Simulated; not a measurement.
# C4H2N (charge -1): harmonic frequencies at the relaxed geometry in Python

A script is to give harmonic frequencies at the relaxed geometry; the system is C4H2N (charge -1). SMILES: C#C[CH-]C#N.

All numbers are computed with an electronic-structure code, driven from Python. Level of theory: PBE0/6-31G*.

## Step 1: The structure

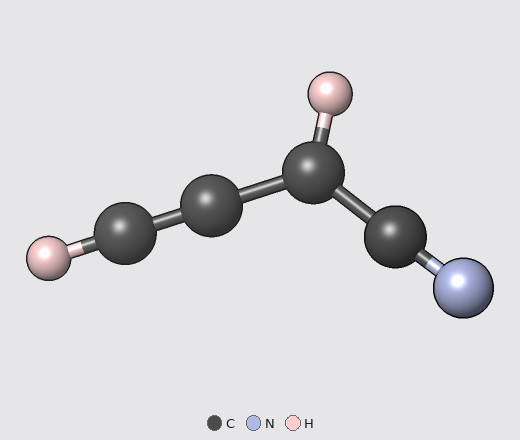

The structure that the script starts from, seen from a chosen angle (carbon dark grey, nitrogen light blue, hydrogen pink).

No structure file is read: the coordinates are typed or built in the script.

## Step 2: Script

Contents of freq_c4h2n.py:

```python
"""Harmonic frequencies of C4H2N(-) at its relaxed geometry."""

import argparse

import dft
import numpy as np
from rdkit import Chem
from rdkit.Chem import AllChem

parser = argparse.ArgumentParser(description="Harmonic frequencies of C4H2N(-) at its relaxed geometry.")
parser.add_argument("--basis", default="6-31G*", help="Gaussian basis set")
parser.add_argument("--xc", required=True, help="exchange-correlation functional")
parser.add_argument("--charge", type=int, default=-1, help="electrons removed")
args = parser.parse_args()


def main() -> None:
    # a force-field geometry from the SMILES
    rd = Chem.AddHs(Chem.MolFromSmiles("C#C[CH-]C#N"))
    AllChem.EmbedMolecule(rd, randomSeed=105)
    AllChem.UFFOptimizeMolecule(rd)
    geometry = dft.Crystal.molecule()
    for atom, xyz in zip(rd.GetAtoms(), rd.GetConformer().GetPositions()):
        geometry = geometry.atom(atom.GetSymbol(), xyz.round(5).tolist())

    model = (
        geometry.calculation()
        .basis(gaussian=args.basis)
        .functional(args.xc)
        .charge(args.charge)
    )
    symbols = [site.symbol for site in geometry.cartesian_sites]
    start = np.array([site.position_ang for site in geometry.cartesian_sites], dtype=float)
    rep = model.relax(force_tolerance=0.003, max_steps=100).run().report
    end = np.array(rep["positions_ang"])

    print("final positions (A) and the move of each atom")
    for symbol, xyz, old in zip(symbols, end, start):
        print(f"{symbol:2s} {xyz[0]:10.5f} {xyz[1]:10.5f} {xyz[2]:10.5f}   {np.linalg.norm(xyz - old):7.4f}")

    # frequencies need a stationary point, so they are taken at the relaxed geometry
    minimum = dft.Crystal.molecule()
    for symbol, place in zip(symbols, end):
        minimum = minimum.atom(symbol, place.tolist())
    vibrating = (
        minimum.calculation()
        .basis(gaussian=args.basis)
        .functional(args.xc)
        .charge(args.charge)
        .phonons(temperatures=(100, 500, 100))
    )
    vib = vibrating.run().report["vibrations"]
    sums = vib["harmonic_sums"]
    modes = [m["omega_inv_cm"] for m in sums["modes_at_gamma"] if m["rigid_motion"] == "no"]
    print("frequencies (1/cm):", " ".join(f"{w:.0f}" for w in modes))
    print("imaginary modes:", sum(w < 0 for w in modes), " zero-point energy:", round(sums["zero_point_energy_ev"], 4), "eV")
    print("T (K)   F_vib (eV)   S_vib (meV/K)   C_vib (meV/K)")
    for row in zip(sums["temperatures_k"], sums["vibrational_free_energy_ev"], vib["entropy_ev_per_k"], vib["heat_capacity_ev_per_k"]):
        print(f"{row[0]:6.1f} {row[1]:11.4f} {1000 * row[2]:13.4f} {1000 * row[3]:15.4f}")


if __name__ == "__main__":
    main()
```

## Step 3: The calls as engine input

The engine receives this input (first run):

```yaml
crystal:
  periodic: [false, false, false]
  atoms:
    - { symbol: C, position_ang: [1.85274, -0.44421, 0.31043] }
    - { symbol: C, position_ang: [0.6646, -0.39261, 0.11336] }
    - { symbol: C, position_ang: [-0.75014, -0.33201, -0.12129] }
    - { symbol: C, position_ang: [-1.40574, 0.93933, -0.2407] }
    - { symbol: "N", position_ang: [-1.9345, 1.96415, -0.33701] }
    - { symbol: H, position_ang: [2.89584, -0.48943, 0.48344] }
    - { symbol: H, position_ang: [-1.3228, -1.24522, -0.20822] }
basis:
  gaussian:
    orbitals: "6-31G*"
hamiltonian:
  xc: pbe0
total_charge: -1.0
relax:
  f_tol: 0.003
  max_steps: 100
```

## Step 4: Launch

Launch:

```console
$ python freq_c4h2n.py --xc PBE0
```

What it wrote:

```text
final positions (A) and the move of each atom
C     1.92745   -0.48232    0.02272    0.2997
C     0.68600   -0.36680    0.02895    0.0908
C    -0.68474   -0.28273   -0.11776    0.0820
C    -1.38446    0.92323   -0.22550    0.0307
N    -2.00330    1.92067   -0.31382    0.0846
H     2.74122   -0.51839    0.72846    0.2912
H    -1.28216   -1.19367   -0.12303    0.1075
frequencies (1/cm): 161 347 423 457 546 605 639 742 986 1177 1402 2071 2272 3162 3342
imaginary modes: 0  zero-point energy: 1.1364 eV
T (K)   F_vib (eV)   S_vib (meV/K)   C_vib (meV/K)
 100.0      1.1354        0.0372          0.0876
 200.0      1.1261        0.1594          0.2939
 300.0      1.1025        0.3143          0.4729
 400.0      1.0633        0.4691          0.6028
 500.0      1.0090        0.6146          0.7001
```

Run time: 2.6 min. Hardware: 1 thread of Arm Neoverse V1, shared host; peak memory 0.28 GiB.

## Step 5: Inputs of later runs

The engine's inputs for the other runs:

Run 2, against run 1:

```diff
@@ -4,7 +4,7 @@
-    - { symbol: C, position_ang: [1.85274, -0.44421, 0.31043] }
-    - { symbol: C, position_ang: [0.6646, -0.39261, 0.11336] }
-    - { symbol: C, position_ang: [-0.75014, -0.33201, -0.12129] }
-    - { symbol: C, position_ang: [-1.40574, 0.93933, -0.2407] }
-    - { symbol: "N", position_ang: [-1.9345, 1.96415, -0.33701] }
-    - { symbol: H, position_ang: [2.89584, -0.48943, 0.48344] }
-    - { symbol: H, position_ang: [-1.3228, -1.24522, -0.20822] }
+    - { symbol: C, position_ang: [1.9274479654961665, -0.4823191273837423, 0.022717685043738597] }
+    - { symbol: C, position_ang: [0.6859997963691946, -0.36680005905495433, 0.028948498027539158] }
+    - { symbol: C, position_ang: [-0.6847434827401402, -0.28272553054044836, -0.11776359536605316] }
+    - { symbol: C, position_ang: [-1.3844638104746778, 0.9232291235574072, -0.22550418919621767] }
+    - { symbol: "N", position_ang: [-2.003303574900208, 1.9206716510849695, -0.31381882659660587] }
+    - { symbol: H, position_ang: [2.741222580071267, -0.5183878186910933, 0.7284582251362892] }
+    - { symbol: H, position_ang: [-1.2821594738216, -1.193668238972139, -0.1230277970486899] }
@@ -17,3 +17,5 @@
-relax:
-  f_tol: 0.003
-  max_steps: 100
+phonons:
+  temperatures:
+    t_min: 100.0
+    t_max: 500.0
+    t_step: 100.0
```

## Step 6: The engine's runs

The 2 runs, in the order started:

| run | kind of run | energy from run 2 (eV) | SCF cycles in all | CPU time (s) |
| --- | --- | --- | --- | --- |
| 1 | relaxation | 0.0000 | 226 | 81 |
| 2 | phonons | 0.0000 | 268 | 74 |

## Step 7: Path of the relaxation of run 1

Relaxation path:

| step | E - E(step 1) (eV) | largest force component (eV/Å) |
| --- | --- | --- |
| 1 | 0.0000 | 3.7956 |
| 2 | -0.1152 | 0.6719 |
| 3 | -0.1261 | 0.1696 |
| 4 | -0.1275 | 0.0964 |
| 5 | -0.1285 | 0.0486 |
| 6 | -0.1287 | 0.0261 |
| 7 | -0.1287 | 0.0244 |
| 8 | -0.1286 | 0.0361 |
| 9 | -0.1288 | 0.0042 |
| 10 | -0.1288 | 0.0015 |
| 11 | -0.1288 | 0.0019 |
| 12 | -0.1288 | 0.0635 |
| 13 | -0.1290 | 0.1754 |
| 14 | -0.1310 | 0.1555 |
| 15 | -0.1324 | 0.8973 |
| 16 | -0.1329 | 0.9969 |
| 17 | -0.1721 | 0.5159 |
| 18 | -0.1252 | 1.6962 |
| 19 | -0.1813 | 0.4505 |
| 20 | -0.1843 | 0.5192 |
| 21 | -0.1874 | 0.6493 |
| 22 | -0.1979 | 0.1593 |
| 23 | -0.1994 | 0.0629 |
| 24 | -0.1995 | 0.1154 |
| 25 | -0.2000 | 0.0376 |
| 26 | -0.2000 | 0.0451 |
| 27 | -0.1981 | 0.2286 |
| 28 | -0.2001 | 0.0112 |
| 29 | -0.2001 | 0.0109 |
| 30 | -0.2001 | 0.0446 |
| 31 | -0.2001 | 0.0061 |
| 32 | -0.2001 | 0.0025 |

Step 1 is the start. Steps 8, 18, 27, 30 were tried and not accepted.

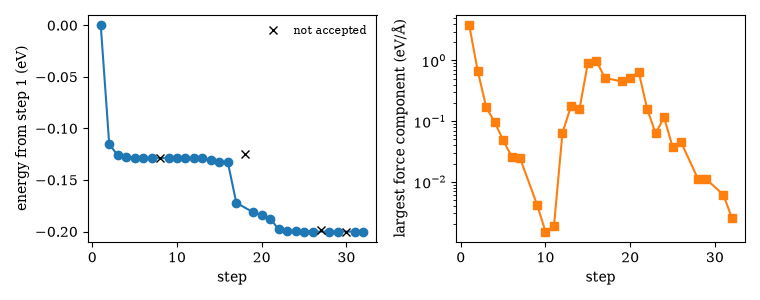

Energy and largest force along the relaxation.

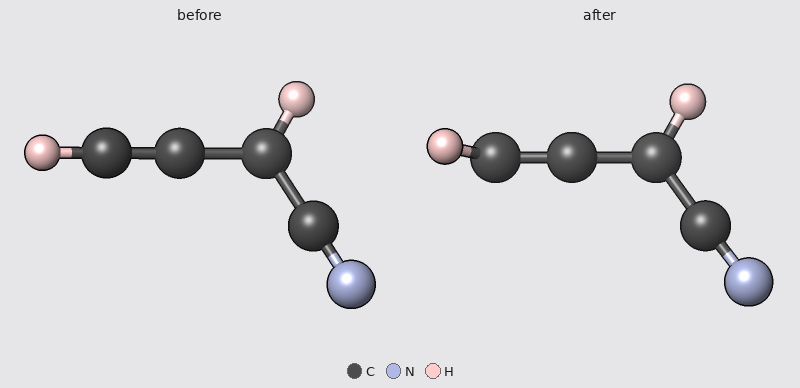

Before and after, at one scale.

Before: Bond lengths: C1–C2 1.205 Å, C2–C3 1.435 Å, C3–C4 1.435 Å, C4–N5 1.157 Å, C1–H6 1.058 Å, C3–H7 1.081 Å. Angles: C1–C2–C3 180.0°, C2–C1–H6 180.0°, C2–C3–C4 120.1°, C2–C3–H7 120.0°, C4–C3–H7 120.0°, C3–C4–N5 180.0°.

After: Bond lengths: C1–C2 1.247 Å, C2–C3 1.381 Å, C3–C4 1.398 Å, C4–N5 1.177 Å, C1–H6 1.078 Å, C3–H7 1.089 Å. Angles: C1–C2–C3 173.4°, C2–C1–H6 138.7°, C2–C3–C4 123.9°, C2–C3–H7 119.6°, C4–C3–H7 116.5°, C3–C4–N5 178.3°.

## Step 8: Vibrations

Frequencies (cm⁻¹; negative: imaginary): 161, 347, 423, 457, 546, 605, 639, 742, 986, 1177, 1402, 2071, 2272, 3162, 3342.

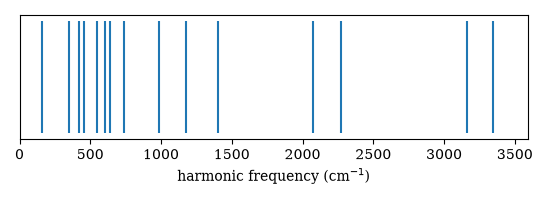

The harmonic frequencies as lines of equal height (no intensities).

## Step 9: Summary of results

| quantity | value |
| --- | --- |
| runs compared | 2 |
| moves of the relaxation of run 1 | 27 |
| energy gained in run 1 | 0.200 eV |
| last largest force component of run 1 | 0.0025 eV/Å |
| highest frequency | 3342 cm⁻¹ |
| imaginary modes | 0 |
| zero-point energy | 1.136 eV |

What this shows: Run 1: The relaxation took 27 moves; the largest shift is 0.300 Å, of atom 1 (C). All frequencies are real, so the geometry is a minimum. The values are harmonic; measured fundamentals also hold anharmonic shifts, mostly downward for stretches. Notes:
- The frequencies are harmonic and unscaled, in a modest basis.
- The result belongs to the one conformer reached from this start, and soft torsions count as harmonic oscillators.
- Anions want diffuse functions, which this basis lacks.
